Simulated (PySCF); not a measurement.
Geometry relaxation of C$_{2}$H$_{3}$F$_{3}$Zn

The run: geometry relaxation of C$_{2}$H$_{3}$F$_{3}$Zn (ZnMe(CF3)), SMILES [CH3][Zn][C](F)(F)F. Method and program: PBE0-D3(BJ)/def2-SVP geometry optimisation, gas phase (PySCF 2.14.0).

It belongs to a series of runs on one base structure; here: one ligand: Me to CF3.

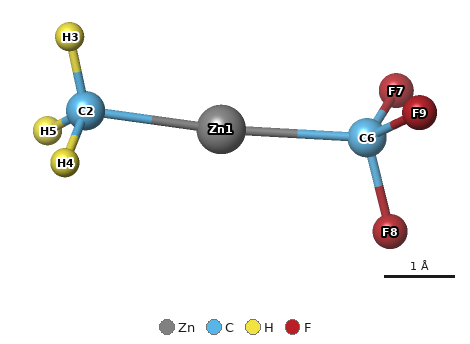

Figure 1. The input geometry (ball-and-stick view, seen at a tilt; atoms are numbered from 1 in the order of the input). Sticks mark near contacts.

### Input file
```
{"job": {"xc": "PBE0", "basis": "def2-SVP", "d3": "d3bj", "grid": 1, "maxiter": 40, "shake": 0.03, "kind": "geom"}, "charge": 0, "multiplicity": 1}
Zn     0.047320    -0.051050     0.102160
C     -0.015710    -0.028790     2.100610
H     -0.889780     0.550460     2.478080
H      1.021840     0.413460     2.481380
H     -0.092760    -1.053500     2.437380
C     -0.020570     0.039130    -2.016900
F     -1.072490    -0.576690    -2.561310
F      1.107440    -0.638270    -2.526250
F      0.047450     1.275810    -2.520820
```

The first line tells a small driver script what to run in PySCF; the rest is the geometry in Å.

Machine: 1 CPU thread, shared host.

Launch command:
```bash
OMP_NUM_THREADS=1 python <driver script> task.json out
```

### Log
```
step   0  E = -2155.75781260  max force = 0.042879
step   1  E = -2155.76810364  max force = 0.016943
step   2  E = -2155.76885696  max force = 0.007373
step   3  E = -2155.76909601  max force = 0.001268
step   4  E = -2155.76912578  max force = 0.000796
step   5  E = -2155.76913850  max force = 0.000491
step   6  E = -2155.76914149  max force = 0.000275
optimisation converged
```

### Trajectory as extended XYZ (Å, eV, eV/Å), 7 frames, from step=0 to step=6
```
9
Properties=species:S:1:pos:R:3:forces:R:3 step=0 energy=-58661.15800
Zn    0.0473   -0.0510    0.1022   -0.3081   0.2716  -0.3507
C    -0.0157   -0.0288    2.1006    1.8398   1.3697  -0.4322
H    -0.8898    0.5505    2.4781    0.5466  -0.1200  -0.1073
H     1.0218    0.4135    2.4814   -2.2049  -0.7621  -0.5610
H    -0.0928   -1.0535    2.4374   -0.0244  -0.6242   0.3669
C    -0.0206    0.0391   -2.0169    1.6661  -1.0235   0.7230
F    -1.0725   -0.5767   -2.5613   -0.0681   0.1889  -0.0975
F     1.1074   -0.6383   -2.5263   -1.2741   0.8072   0.5172
F     0.0474    1.2758   -2.5208   -0.1729  -0.1077  -0.0583
9
Properties=species:S:1:pos:R:3:forces:R:3 step=1 energy=-58661.43804
Zn    0.0388   -0.0345    0.0787   -0.2368   0.1454   0.0154
C     0.0020   -0.0291    2.0274    0.0557  -0.3000  -0.4850
H    -0.8430    0.5583    2.4089   -0.0444   0.0434   0.0602
H     0.9407    0.3926    2.3981    0.1585   0.1479   0.1944
H    -0.0749   -1.0633    2.3994   -0.0572   0.0458   0.0681
C    -0.0052    0.0316   -1.9419    0.8713  -0.5294   0.1781
F    -1.0632   -0.5648   -2.4963   -0.3285  -0.1718  -0.1071
F     1.0931   -0.6233   -2.4433   -0.4048   0.2353   0.1487
F     0.0446    1.2630   -2.4567   -0.0137   0.3833  -0.0727
9
Properties=species:S:1:pos:R:3:forces:R:3 step=2 energy=-58661.45854
Zn    0.0248   -0.0264    0.0712   -0.1429   0.0896   0.0836
C     0.0060   -0.0345    2.0052    0.0777  -0.1528  -0.1281
H    -0.8379    0.5537    2.3927   -0.0405   0.0244   0.0423
H     0.9396    0.3945    2.3956    0.0415   0.0473   0.0764
H    -0.0790   -1.0649    2.3878   -0.0261   0.0486   0.0274
C     0.0039    0.0272   -1.9293    0.3791  -0.2460   0.0592
F    -1.0631   -0.5691   -2.4839   -0.1434  -0.0620  -0.0740
F     1.0910   -0.6193   -2.4268   -0.1316   0.0885  -0.0286
F     0.0476    1.2691   -2.4379   -0.0139   0.1623  -0.0581
9
Properties=species:S:1:pos:R:3:forces:R:3 step=3 energy=-58661.46504
Zn    0.0112   -0.0187    0.0729   -0.0407   0.0286  -0.0144
C     0.0080   -0.0385    2.0037    0.0204   0.0083   0.0652
H    -0.8357    0.5498    2.3987   -0.0047  -0.0043   0.0002
H     0.9369    0.3950    2.4093   -0.0140  -0.0117  -0.0185
H    -0.0838   -1.0643    2.3949   -0.0021   0.0053  -0.0083
C     0.0147    0.0216   -1.9331    0.0224  -0.0284  -0.0511
F    -1.0599   -0.5712   -2.4913   -0.0137  -0.0149   0.0315
F     1.0916   -0.6145   -2.4416    0.0311  -0.0110  -0.0380
F     0.0496    1.2712   -2.4391    0.0014   0.0281   0.0335
9
Properties=species:S:1:pos:R:3:forces:R:3 step=4 energy=-58661.46585
Zn    0.0082   -0.0170    0.0721   -0.0070   0.0061  -0.0068
C     0.0068   -0.0385    2.0049   -0.0211   0.0236   0.0409
H    -0.8368    0.5494    2.4015    0.0034  -0.0058  -0.0052
H     0.9351    0.3946    2.4106    0.0048  -0.0057  -0.0158
H    -0.0862   -1.0640    2.3959    0.0029  -0.0058  -0.0111
C     0.0194    0.0193   -1.9359   -0.0036  -0.0089   0.0057
F    -1.0589   -0.5733   -2.4892    0.0312   0.0105   0.0121
F     1.0949   -0.6132   -2.4511   -0.0095   0.0121  -0.0307
F     0.0502    1.2732   -2.4345   -0.0009  -0.0262   0.0109
9
Properties=species:S:1:pos:R:3:forces:R:3 step=5 energy=-58661.46620
Zn    0.0076   -0.0167    0.0725    0.0128  -0.0077   0.0016
C     0.0045   -0.0372    2.0067   -0.0252   0.0219   0.0089
H    -0.8390    0.5504    2.4035    0.0058  -0.0023  -0.0024
H     0.9340    0.3950    2.4103    0.0032  -0.0043  -0.0084
H    -0.0887   -1.0633    2.3958    0.0050  -0.0065  -0.0063
C     0.0237    0.0167   -1.9363    0.0017  -0.0056  -0.0036
F    -1.0559   -0.5757   -2.4866    0.0063   0.0021   0.0053
F     1.0966   -0.6110   -2.4615   -0.0040   0.0069   0.0002
F     0.0500    1.2724   -2.4300   -0.0056  -0.0045   0.0047
9
Properties=species:S:1:pos:R:3:forces:R:3 step=6 energy=-58661.46628
Zn    0.0092   -0.0179    0.0727    0.0110  -0.0069   0.0007
C     0.0030   -0.0356    2.0069   -0.0141   0.0078  -0.0052
H    -0.8403    0.5522    2.4032    0.0031   0.0004   0.0011
H     0.9335    0.3956    2.4086    0.0025  -0.0006   0.0006
H    -0.0898   -1.0624    2.3947    0.0025  -0.0015  -0.0004
C     0.0255    0.0149   -1.9358    0.0082  -0.0061   0.0056
F    -1.0547   -0.5779   -2.4839   -0.0022  -0.0047  -0.0036
F     1.0979   -0.6100   -2.4651   -0.0071   0.0074   0.0044
F     0.0484    1.2716   -2.4270   -0.0038   0.0042  -0.0032
```

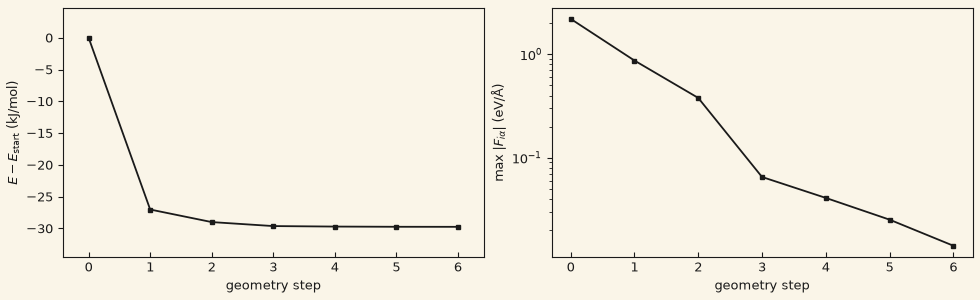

Figure 2. Progress of the relaxation, step by step (steps are counted from 0).

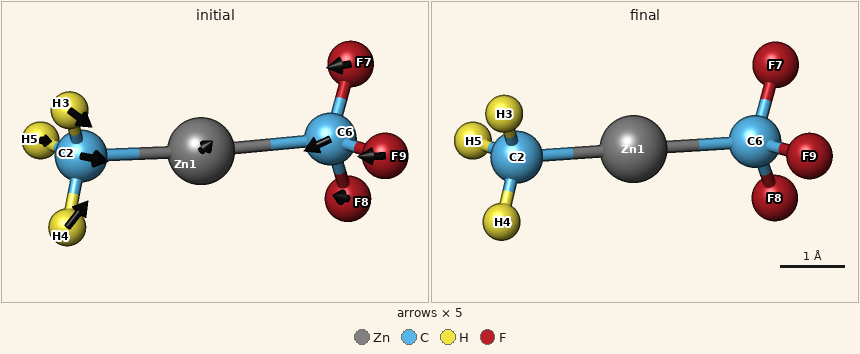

Figure 3. Before (left) and after (right) the relaxation, at one scale (ball-and-stick view, seen at a tilt). The black arrows give the displacements, magnified 5 times. The largest move after the best rigid fit is that of H4, 0.11 Å. By element the largest moves are H 0.11 Å, C 0.10 Å, F 0.09 Å, Zn 0.06 Å. Among the contacts that change: Zn1–C6 2.122 → 2.009 Å, C2–H4 1.190 → 1.101 Å, Zn1–C2 2.000 → 1.934 Å, C6–F8 1.411 → 1.349 Å. Among the angles that change: Zn1–C6–F8 108.3° → 113.0°, H3–C2–H4 112.5° → 107.8°, C2–Zn1–C6 175.2° → 179.5°. After 6 geometry steps the energy has fallen by 29.7 kJ/mol. The largest force component goes from 2.2 to 0.014 eV/Å. (Atoms are counted from 1 in the order of the input.)

### Key numbers

- outcome: converged
- total energy: −2155.769141 hartree
- dipole moment: 2.70 D
- point group: C3
- wall time: 37 s
- peak memory: 0.47 GiB

Hardware used: one thread of Intel Xeon at 2.6 GHz. The machine was shared with other jobs.
